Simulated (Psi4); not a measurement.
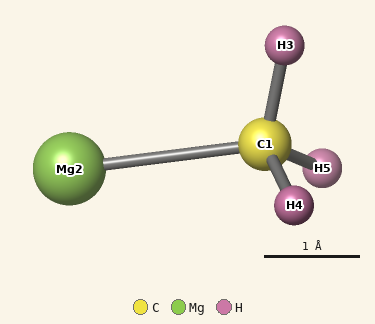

Fig. 1: The structure as given in the input (ball-and-stick view, seen at a tilt; atoms are numbered from 1 in the order of the input). Sticks mark near contacts.

**Run report: CH₃Mg, property calculation**

The run: property calculation of CH₃Mg, multiplicity 2, SMILES [CH3][Mg]. Method and program: CASSCF/6-31G*, ROHF (Psi4 1.11).

The geometry comes from this level: PBE0-D4/def2-TZVP.

Input file (run.py):
```python
import psi4

psi4.set_memory('1600 MB')
psi4.set_num_threads(1)
psi4.core.set_output_file('psi4.out', False)

molecule = psi4.geometry("""
0 2
C      0.17876809    -0.29536419    -0.20598015
Mg    -1.57092933     2.63408925     1.87782085
H      0.67179764    -1.87309653     1.03670375
H     -1.09320656    -0.99588567    -1.67845474
H      1.90805647     0.39117331    -1.10832437
units bohr
symmetry c1
""")

options = {'reference': 'rohf', 'puream': True, 'scf_type': 'df', 'restricted_docc': [5], 'active': [11], 'mcscf_type': 'df', 'mcscf_maxiter': 80, 'mcscf_r_convergence': 0.0001, 'mcscf_e_convergence': 1e-06, 'nat_orbs': True, 'maxiter': 150}
psi4.set_options(options)

result, w = psi4.energy('casscf/6-31G*', molecule=molecule, return_wfn=True)
psi4.oeprop(w, 'DIPOLE', 'QUADRUPOLE', 'MULLIKEN_CHARGES', 'LOWDIN_CHARGES', title='CASSCF')
print(f'casscf/6-31G* energy: {result:.10f} Eh')
for k, v in sorted(psi4.core.scalar_variables().items()):
    print(f'{k:45s} {v:18.10f}')
```

Run on 1 thread of AMD EPYC (Zen 3), 16 GiB of memory available, shared host.

Run as:
```bash
python run.py
```

Log:
```
=> Loading Basis Set <=

    Name: 6-31G*
    Role: ORBITAL
    Keyword: BASIS

         ---------------------------------------------------------
                                   SCF
                             ROHF Reference
                        1 Threads,   1525 MiB Core
         ---------------------------------------------------------

  ==> Geometry <==

    Molecular point group: c1
    Full point group: C1

    Geometry (in Bohr), charge = 0, multiplicity = 2:

       Center              X                  Y                   Z               Mass
    ------------   -----------------  -----------------  -----------------  -----------------
         C            1.051277751623    -1.760100024296    -1.252010175865    12.000000000000
         MG          -0.698419668377     1.169353415704     0.831790824135    23.985041697000
         H            1.544307301623    -3.337832364296    -0.009326275865     1.007825032230
         H           -0.220696898377    -2.460621504296    -2.724484765865     1.007825032230
         H            2.780566131623    -1.073562524296    -2.154354395865     1.007825032230

  Running in c1 symmetry.

  Rotational constants: A =      5.30643  B =      0.36361  C =      0.36361 [cm^-1]
  Rotational constants: A = 159082.62675  B =  10900.70729  C =  10900.69086 [MHz]
  Nuclear repulsion =   34.659792063760442

  Charge       = 0
  Multiplicity = 2
  Electrons    = 21
  Nalpha       = 11
  Nbeta        = 10

  ==> Algorithm <==

  SCF Algorithm Type is DF.
  DIIS enabled.
  MOM disabled.
  Fractional occupation disabled.
  Guess Type is SAD.
  Energy threshold   = 1.00e-08
  Density threshold  = 1.00e-08
  Integral threshold = 1.00e-12

  ==> Primary Basis <==

  Basis Set: 6-31G*
    Blend: 6-31G*
    Number of shells: 20
    Number of basis functions: 38
    Number of Cartesian functions: 40
    Spherical Harmonics?: true
    Max angular momentum: 2

   => Loading Basis Set <=

    Name: (6-31G* AUX)
    Role: JKFIT
    Keyword: DF_BASIS_SCF

  ==> Integral Setup <==

  DFHelper Memory: AOs need 0.003 GiB; user supplied 1.118 GiB.
  SCF_SUBTYPE=INCORE selected. In-core MEM_DF algorithm will be used.
  Using in-core AOs.

  ==> MemDFJK: Density-Fitted J/K Matrices <==

    J tasked:                   Yes
    K tasked:                   Yes
    wK tasked:                   No
    Memory [MiB]:              1144
    Algorithm:                 Core
    Schwarz Cutoff:           1E-12
    Mask sparsity (%):       0.1385
    Fitting Condition:        1E-10

   => Auxiliary Basis Set <=

  Basis Set: (6-31G* AUX)
    Blend: CC-PVDZ-JKFIT + DEF2-UNIVERSAL-JKFIT
    Number of shells: 85
    Number of basis functions: 251
    Number of Cartesian functions: 293
    Spherical Harmonics?: true
    Max angular momentum: 4

  Minimum eigenvalue in the overlap matrix is 1.4928566854E-02.
  Reciprocal condition number of the overlap matrix is 3.1166172947E-03.
    Using symmetric orthogonalization.

  ==> Pre-Iterations <==

  SCF Guess: Superposition of Atomic Densities via on-the-fly atomic UHF (no occupation information).

   -------------------------
    Irrep   Nso     Nmo
   -------------------------
     A         38      38
   -------------------------
    Total      38      38
   -------------------------

  ==> Iterations <==

                           Total Energy        Delta E     RMS |[F,P]|

   @DF-ROHF iter SAD:  -238.44760844570925   -2.38448e+02   0.00000e+00
   @DF-ROHF iter   1:  -239.06580706786366   -6.18199e-01   7.73866e-03 DIIS
   @DF-ROHF iter   2:  -239.13538473246041   -6.95777e-02   4.68419e-03 DIIS
   @DF-ROHF iter   3:  -239.17103478334531   -3.56501e-02   5.32841e-04 DIIS
   @DF-ROHF iter   4:  -239.17235946743295   -1.32468e-03   1.36536e-04 DIIS
   @DF-ROHF iter   5:  -239.17247397822649   -1.14511e-04   2.32515e-05 DIIS
   @DF-ROHF iter   6:  -239.17247709818133   -3.11995e-06   4.65208e-06 DIIS
   @DF-ROHF iter   7:  -239.17247722767189   -1.29491e-07   1.23254e-06 DIIS
   @DF-ROHF iter   8:  -239.17247723566749   -7.99560e-09   2.77752e-07 DIIS
   @DF-ROHF iter   9:  -239.17247723612536   -4.57874e-10   5.62891e-08 DIIS
   @DF-ROHF iter  10:  -239.17247723614497   -1.96110e-11   7.41303e-09 DIIS
  Energy and wave function converged.

  ==> Post-Iterations <==

    Orbital Energies [Eh]
    ---------------------

    Doubly Occupied:

       1A    -49.014072     2A    -11.160055     3A     -3.763111
       4A     -2.282004     5A     -2.282004     6A     -2.279010
       7A     -0.872833     8A     -0.506079     9A     -0.506048
      10A     -0.357522

    Singly Occupied:

      11A     -0.099612

    Virtual:

      12A      0.057329    13A      0.057330    14A      0.112180
      15A      0.206876    16A      0.271821    17A      0.271824
      18A      0.348762    19A      0.355858    20A      0.355873
      21A      0.407595    22A      0.435055    23A      0.435056
      24A      0.466985    25A      0.466989    26A      0.641031
      27A      0.896543    28A      0.896551    29A      0.939888
      30A      1.216242    31A      1.216307    32A      1.325679
      33A      1.545851    34A      2.065859    35A      2.065867
      36A      2.377546    37A      2.646908    38A      2.646992

    Final Occupation by Irrep:
              A
    DOCC [    10 ]
    SOCC [     1 ]
    NA   [    11 ]
    NB   [    10 ]

  @DF-ROHF Final Energy:  -239.17247723614497

   => Energetics <=

    Nuclear Repulsion Energy =             34.6597920637604417
    One-Electron Energy =                -401.3690514575630459
    Two-Electron Energy =                 127.5367821576575977
    Total Energy =                       -239.1724772361449993

Computation Completed

Properties will be evaluated at   0.000000,   0.000000,   0.000000 [a0]

Properties computed using the SCF density matrix

 Multipole Moments:

 ------------------------------------------------------------------------------------
     Multipole            Electronic (a.u.)      Nuclear  (a.u.)        Total (a.u.)
 ------------------------------------------------------------------------------------

 L = 1.  Multiply by 2.5417464519 to convert [e a0] to [Debye]
 Dipole X            :         -2.2006934            2.0308070           -0.1698864
 Dipole Y            :          3.6848606           -3.4003756            0.2844851
 Dipole Z            :          2.6210887           -2.4187366            0.2023521
 Magnitude           :                                                    0.3882519

 ------------------------------------------------------------------------------------

	total time  =          1 seconds =       0.02 minutes
  Constructing Basis Sets for MCSCF...

   => Loading Basis Set <=

    Name: (6-31G* AUX)
    Role: JKFIT
    Keyword: DF_BASIS_SCF

         ---------------------------------------------------------
                Multi-Configurational Self-Consistent Field
                            (a 'D E T C I' module)

         ---------------------------------------------------------

Warning: iopen=0,opentype!=closed. Making iopen=1

   ==> Parameters <==

    EX LEVEL       =       11      H0 BLOCKSIZE  =     1000
    VAL EX LEVEL   =        0      H0 GUESS SIZE =     1000
    H0COUPLINGSIZE =        0      H0 COUPLING   =       NO
    MAXITER        =       12      NUM PRINT     =       20
    NUM ROOTS      =        1      ICORE         =        1
    PRINT LVL      =        1      FCI           =      YES
    R CONV         = 1.00e-07      MIXED         =      YES
    E CONV         = 1.00e-06      MIXED4        =      YES
    R4S            =       NO      REPL OTF      =       NO
    DIAG METHOD    =      SEM      FOLLOW ROOT   =        0
    PRECONDITIONER = DAVIDSON      UPDATE        = DAVIDSON
    S              =   0.5000      Ms0           =       NO
    GUESS VECTOR   =  H0BLOCK      OPENTYPE      = HIGHSPIN
    COLLAPSE SIZE  =        1      HD AVG        = EVANGELISTI
    MAX NUM VECS   =       13      REF SYM       =     AUTO
    IOPEN        =      YES

    EX ALLOW       =  1  1  1  1  1  1  1  1  1  1  1
    STATE AVERAGE  =  0(1.00)

   ==> CI Orbital and Space information <==

   ------------------------------------
               Space    Total     A
   ------------------------------------
                 Nso       38    38
                 Nmo       38    38
               Ndocc       10    10
               Nsocc        1     1
   ------------------------------------
               MCSCF Spaces
   ------------------------------------
         Frozen DOCC        0     0
     Restricted DOCC        5     5
              Active       11    11
     Restricted UOCC       22    22
         Frozen UOCC        0     0
   ------------------------------------

   ==> Setting up CI strings <==

    There are 462 alpha and 462 beta strings
    The CI space requires 213444 (2.13E+05) determinants and 1 blocks

   ==> Setting up DF-MCSCF integrals <==

  DFHelper Memory: AOs need 0.003 GiB; user supplied 1.192 GiB.
  SCF_SUBTYPE=INCORE selected. In-core MEM_DF algorithm will be used.
  Using in-core AOs.

  ==> MemDFJK: Density-Fitted J/K Matrices <==

    J tasked:                   Yes
    K tasked:                   Yes
    wK tasked:                   No
    Memory [MiB]:              1220
    Algorithm:                 Core
    Schwarz Cutoff:           1E-12
    Mask sparsity (%):       0.1385
    Fitting Condition:        1E-10

   => Auxiliary Basis Set <=

  Basis Set: (6-31G* AUX)
    Blend: CC-PVDZ-JKFIT + DEF2-UNIVERSAL-JKFIT
    Number of shells: 85
    Number of basis functions: 251
    Number of Cartesian functions: 293
    Spherical Harmonics?: true
    Max angular momentum: 4

  DFHelper Memory: AOs need 0.003 GiB; user supplied 1.192 GiB.
  SCF_SUBTYPE=INCORE selected. In-core MEM_DF algorithm will be used.
  Using in-core AOs.

   ==> Starting DF-MCSCF iterations <==

           Iter         Total Energy       Delta E   Orb RMS    CI RMS  NCI NORB
   @DF-MCSCF  1:   -239.177938504566   -5.4613e-03  1.69e-03  6.71e-07   10    1  Initial CI
      Warning! Maxstep = 0.60, scaling to 0.50
   @DF-MCSCF  2:   -239.197978578253   -2.0040e-02  3.52e-03  0.00e+00   12    1  TS
   @DF-MCSCF  3:   -239.226648803443   -2.8670e-02  2.60e-03  1.92e-06   12    1  TS
   @DF-MCSCF  4:   -239.253963979709   -2.7315e-02  2.30e-03  0.00e+00   12    1  TS, DIIS
   @DF-MCSCF  5:   -239.262814277328   -8.8503e-03  1.13e-03  0.00e+00   12    1  TS, DIIS
      Warning! Maxstep = 0.64, scaling to 0.50
   @DF-MCSCF  6:   -239.265924013291   -3.1097e-03  7.63e-04  0.00e+00   12    1  TS, DIIS
   @DF-MCSCF  7:   -239.267586097283   -1.6621e-03  5.81e-04  0.00e+00   12    1  TS, DIIS
   @DF-MCSCF  8:   -239.267979683836   -3.9359e-04  4.17e-04  0.00e+00   12    1  TS, DIIS
   @DF-MCSCF  9:   -239.268622727298   -6.4304e-04  2.34e-04  0.00e+00   12    1  TS, DIIS
   @DF-MCSCF 10:   -239.268846435825   -2.2371e-04  1.54e-04  0.00e+00   12    1  TS, DIIS
   @DF-MCSCF 11:   -239.268970064724   -1.2363e-04  1.10e-04  0.00e+00   12    1  TS, DIIS
   @DF-MCSCF 12:   -239.269053983680   -8.3919e-05  9.06e-05  0.00e+00   12    1  TS, DIIS
   @DF-MCSCF 13:   -239.269065297627   -1.1314e-05  9.04e-05  0.00e+00   12    1  TS, DIIS
   @DF-MCSCF 14:   -239.268957841388    1.0746e-04  8.12e-05  0.00e+00   12    1  TS, DIIS
   @DF-MCSCF 15:   -239.268949985682    7.8557e-06  6.41e-05  0.00e+00   12    1  TS, DIIS
   @DF-MCSCF 16:   -239.268957473836   -7.4882e-06  4.80e-05  0.00e+00   12    1  TS, DIIS
   @DF-MCSCF 17:   -239.268974158069   -1.6684e-05  2.86e-05  0.00e+00   12    1  TS, DIIS
   @DF-MCSCF 18:   -239.268976385731   -2.2277e-06  2.41e-05  0.00e+00   12    1  TS, DIIS
   @DF-MCSCF 19:   -239.268978947319   -2.5616e-06  1.69e-05  0.00e+00   12    1  TS, DIIS
   @DF-MCSCF 20:   -239.268981360813   -2.4135e-06  9.94e-06  0.00e+00   12    1  TS, DIIS
   @DF-MCSCF 21:   -239.268981717774   -3.5696e-07  5.35e-06  0.00e+00   12    1  TS, DIIS

          @DF-MCSCF has converged!

   @DF-MCSCF Final Energy: -239.268981717773841

   Computing CI Natural Orbitals

   ==> Starting CI iterations <==

    H0 Block Eigenvalue = -239.22896430

    Simultaneous Expansion Method (Block Davidson Method)
    Using 1 initial trial vectors

     Iter   Root       Total Energy       Delta E      C RMS

   @CI  0:     0   -239.228964295169   -5.4194E+01   3.1712E-01
   @CI  1:     0   -239.263219816968   -3.4256E-02   2.4541E-01
   @CI  2:     0   -239.267802219339   -4.5824E-03   8.0731E-02
   @CI  3:     0   -239.268690916768   -8.8870E-04   4.6116E-02
   @CI  4:     0   -239.268941526246   -2.5061E-04   1.5295E-02
   @CI  5:     0   -239.268971416184   -2.9890E-05   9.2304E-03
   @CI  6:     0   -239.268979988015   -8.5718E-06   3.3964E-03
   @CI  7:     0   -239.268981297361   -1.3093E-06   1.6486E-03
   @CI  8:     0   -239.268981642111   -3.4475E-07   7.7749E-04 c

   ==> Energetics <==

    SCF energy =         -239.172477236144999
    Total MCSCF energy = -239.268981717773841

   ==> MCSCF root 0 information <==

    MCSCF Root 0 energy =  -239.268981642110646

   Active Space Natural occupation numbers:

         A   1.999933         A   1.982224         A   1.975835
         A   1.973127         A   1.970529         A   1.001556
         A   0.025234         A   0.022092         A   0.021991
         A   0.020841         A   0.006636

   The 20 most important determinants:

    *   1   -0.974646  (    0,    0)  6AX 7AX 8AX 9AX 10AX 11AA
    *   2   -0.063977  (    2,    6)  6AX 7AX 8AX 9AX 11AA 12AX
    *   3   -0.061055  (    9,   22)  6AX 7AX 8AX 10AX 11AA 13AX
    *   4   -0.047966  (   31,   58)  6AX 7AX 9AX 10AX 11AA 14AX
    *   5   -0.040019  (   88,  129)  6AX 8AX 9AX 10AX 11AA 15AX
    *   6   -0.038003  (    2,    1)  6AX 7AX 8AX 9AX 11AX 12AA
    *   7   -0.036964  (    1,    1)  6AX 7AX 8AX 9AX 10AA 11AB 12AA
    *   8   -0.033412  (   87,  128)  6AX 7AX 9AX 10AX 11AA 15AX
    *   9   -0.032204  (   31,  129)  6AX 7AA 8AB 9AX 10AX 11AA 14AA 15AB
    *  10   -0.032101  (   88,   58)  6AX 7AB 8AA 9AX 10AX 11AA 14AB 15AA
    *  11   -0.031199  (  212,  253)  6AX 7AX 8AX 10AX 11AA 16AX
    *  12   -0.031027  (    9,  129)  6AX 7AA 8AX 9AB 10AX 11AA 13AA 15AB
    *  13   -0.031023  (    9,   58)  6AX 7AX 8AA 9AB 10AX 11AA 13AA 14AB
    *  14   -0.030960  (   31,   22)  6AX 7AX 8AB 9AA 10AX 11AA 13AB 14AA
    *  15   -0.030882  (   88,   22)  6AX 7AB 8AX 9AA 10AX 11AA 13AB 15AA
    *  16   -0.024895  (    2,   22)  6AX 7AX 8AX 9AA 10AB 11AA 12AA 13AB
    *  17   -0.024711  (    9,    6)  6AX 7AX 8AX 9AB 10AA 11AA 12AB 13AA
    *  18   -0.023931  (    1,    6)  6AX 7AX 8AX 9AX 10AA 12AX
    *  19   -0.023886  (    2,   58)  6AX 7AX 8AA 9AX 10AB 11AA 12AA 14AB
    *  20   -0.023686  (   31,    6)  6AX 7AX 8AB 9AX 10AA 11AA 12AB 14AA

Properties will be evaluated at   0.000000,   0.000000,   0.000000 [a0]

Properties computed using the CASSCF density matrix

 Multipole Moments:

 ------------------------------------------------------------------------------------
     Multipole            Electronic (a.u.)      Nuclear  (a.u.)        Total (a.u.)
 ------------------------------------------------------------------------------------

 L = 1.  Multiply by 2.5417464519 to convert [e a0] to [Debye]
 Dipole X            :         -2.1433702            2.0308070           -0.1125632
 Dipole Y            :          3.5674172           -3.4003756            0.1670417
 Dipole Z            :          2.5459283           -2.4187366            0.1271917
 Magnitude           :                                                    0.2382249

 ------------------------------------------------------------------------------------

Properties will be evaluated at   0.000000,   0.000000,   0.000000 [a0]

Properties computed using the CASSCF density matrix

 Multipole Moments:

 ------------------------------------------------------------------------------------
     Multipole            Electronic (a.u.)      Nuclear  (a.u.)        Total (a.u.)
 ------------------------------------------------------------------------------------

 L = 1.  Multiply by 2.5417464519 to convert [e a0] to [Debye]
 Dipole X            :         -2.1433702            2.0308070           -0.1125632
 Dipole Y            :          3.5674172           -3.4003756            0.1670417
 Dipole Z            :          2.5459283           -2.4187366            0.1271917
 Magnitude           :                                                    0.2382249

 L = 2.  Multiply by 1.3450342976 to convert [e a0^2] to [Debye ang]
 Quadrupole XX       :        -37.1115450           22.6497300          -14.4618150
 Quadrupole XY       :         30.3070267          -28.4992160            1.8078107
 Quadrupole XZ       :         21.5533203          -20.2719737            1.2813466
 Quadrupole YY       :        -69.6506204           53.3446811          -16.3059393
 Quadrupole YZ       :        -36.0591052           33.9417576           -2.1173475
 Quadrupole ZZ       :        -44.6773866           29.7718357          -14.9055509
 Traceless XX        :         13.3683057          -12.6056856            0.7626201
 Traceless YY        :        -19.1707697           18.0892655           -1.0815043
 Traceless ZZ        :          5.8024641           -5.4835799            0.3188842

 ------------------------------------------------------------------------------------
  Mulliken Charges: (a.u.)
   Center  Symbol    Alpha    Beta     Spin     Total
       1     C     3.41709  3.29702  0.12007 -0.71410
       2    MG     6.28239  5.39622  0.88617  0.32139
       3     H     0.43228  0.43460 -0.00232  0.13312
       4     H     0.43226  0.43458 -0.00232  0.13316
       5     H     0.43598  0.43758 -0.00160  0.12644

   Total alpha = 11.00000, Total beta = 10.00000, Total charge =  0.00000

  Lowdin Charges: (a.u.)
   Center  Symbol    Alpha    Beta     Spin     Total
       1     C     3.34098  3.23245  0.10854 -0.57343
       2    MG     6.36002  5.46600  0.89402  0.17398
       3     H     0.43249  0.43348 -0.00099  0.13404
       4     H     0.43248  0.43347 -0.00099  0.13405
       5     H     0.43403  0.43460 -0.00057  0.13136

  Total alpha = 11.00000, Total beta = 10.00000, Total charge =  0.00000
```

Results in brief:

```csv
quantity,value
outcome,converged
total energy,−239.268982 hartree
SCF energy,−239.172477 hartree
CASSCF energy,−239.268982 hartree
correlation energy,−0.096504 hartree
basis functions,38
wall time,3.1 min
peak memory,0.18 GiB
```

Remarks:

The record of the run, not the program, notes: active space taken by orbital order; may be a local solution.
